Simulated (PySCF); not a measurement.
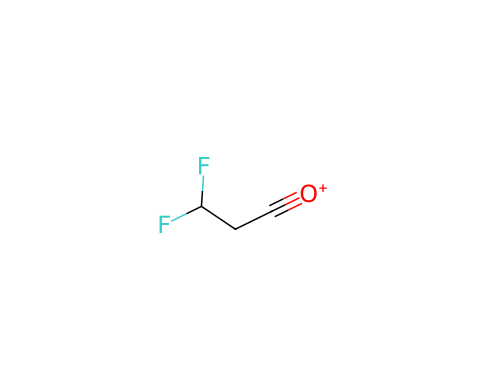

The drawing above gives the connectivity. The species has charge +1 and is a spin singlet. Computed geometry: PBE0-D3(BJ)/def2-SVP optimisation. No frequency run is at hand to confirm it as a minimum.

Describe the 3D structure.

It has 9 atoms: 3 carbon, 3 hydrogen, 2 fluorine and 1 oxygen (C3H3F2O(+)). As SMILES it reads `[O+]#CCC(F)F`. It has no ring. Among its groups: C–F bond. The point group is C1. Coordination: 1 C linear; 2 C tetrahedral.

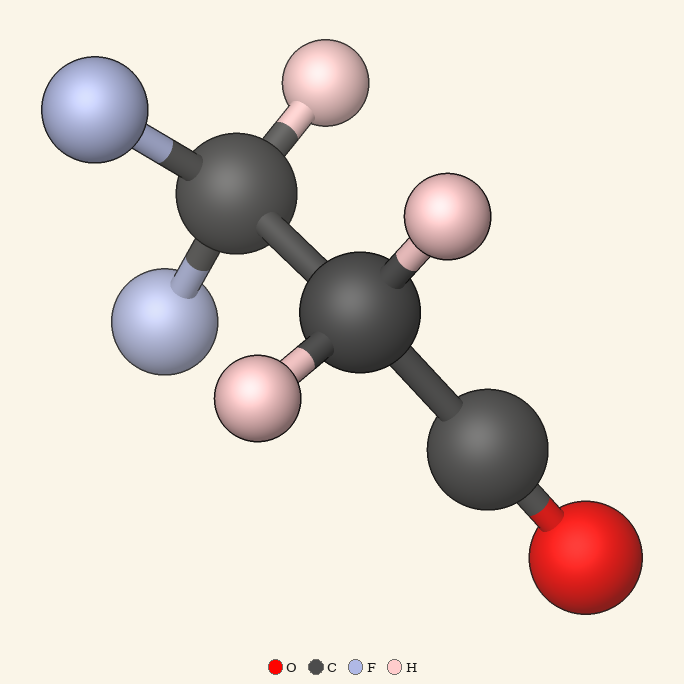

The PBE0-D3(BJ)/def2-SVP geometry optimisation behind this (9 atoms in its input) took 43 s of wall time on one thread (processor not recorded).
